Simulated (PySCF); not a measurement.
# NMR shielding calculation, with input and output: C3H9GeN

System: C3H9GeN, SMILES [NH2][GeH]1[CH2]C[CH2]1.
Method: GIAO PBE0/Sadlej pVTZ NMR shielding, non-relativistic, gas phase (PySCF 2.14.0).

The run did not end well. The geometry comes from this level: GFN2-xTB.

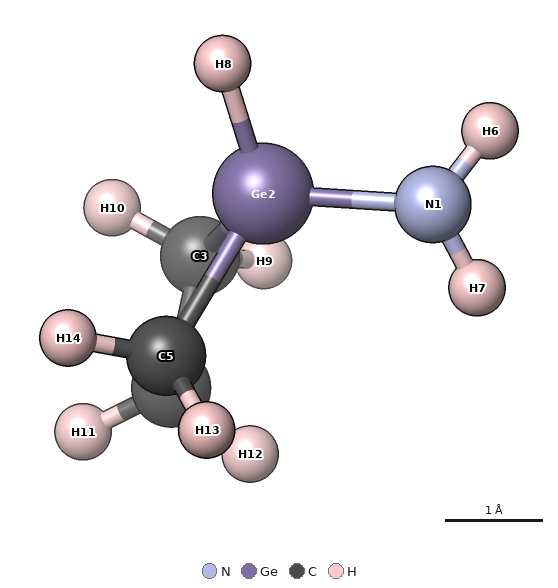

Fig. 1: The structure as given in the input (ball-and-stick view, seen at a tilt; atoms are numbered from 1 in the order of the input). Sticks mark near contacts. Bond lengths as drawn: C–C 1.54 Å, C–Ge 2.00 to 2.02 Å, C–H 1.09 Å, Ge–H 1.52 Å, Ge–N 1.82 Å and H–N 1.01 Å.

## Input file
```
{"job": {"kind": "nmr", "xc": "PBE0", "basis": "Sadlej pVTZ", "pop": false, "scf": {"max_cycle": 2}}, "charge": 0, "multiplicity": 1}
N      2.106172    -1.012771    -0.254902
Ge     0.683573    -0.457015     0.741925
C     -0.198918     1.321592     0.381793
C     -1.195012     0.608452    -0.550432
C     -1.077267    -0.863015    -0.105802
H      3.023313    -0.716208     0.045938
H      2.031823    -0.857883    -1.250627
H      1.047909    -0.892363     2.155535
H      0.342137     2.139871    -0.089561
H     -0.697025     1.713988     1.265484
H     -2.210075     1.001031    -0.480397
H     -0.870857     0.710012    -1.586979
H     -1.143619    -1.581283    -0.919938
H     -1.842833    -1.114880     0.625797
```

The first line tells a small driver script what to run in PySCF; the rest is the geometry in Å.

Hardware: 1 CPU thread, shared host.

Run as:
```bash
OMP_NUM_THREADS=1 python <driver script> task.json out
```

## The program's output
```
final grid: 106008 points
cycle   1  E = -2250.9038197219  dE = -1.535e+00  |g| = 1.054e+00  |ddm| = 1.495e+03
cycle   2  E = -2250.8138580825  dE =  8.996e-02  |g| = 1.287e+00  |ddm| = 3.987e+00
SCF not converged, last energy = -2250.8138580825
```

## What the run reported

- outcome: not converged
- total energy: −2250.813858 hartree
- HOMO: −4.79 eV
- LUMO: −0.01 eV
- dipole moment: 2.16 D
- wall time: 6.7 s
- peak memory: 0.82 GiB

Some settings of this run were drawn to be unusual or wrong. The run did not converge. At least one of its steps failed, so the values that rest on that step are not results. Spin–orbit coupling is left out, which matters for the heavy atoms.

Hardware: one thread of Arm Neoverse V1. The machine was shared with other jobs.
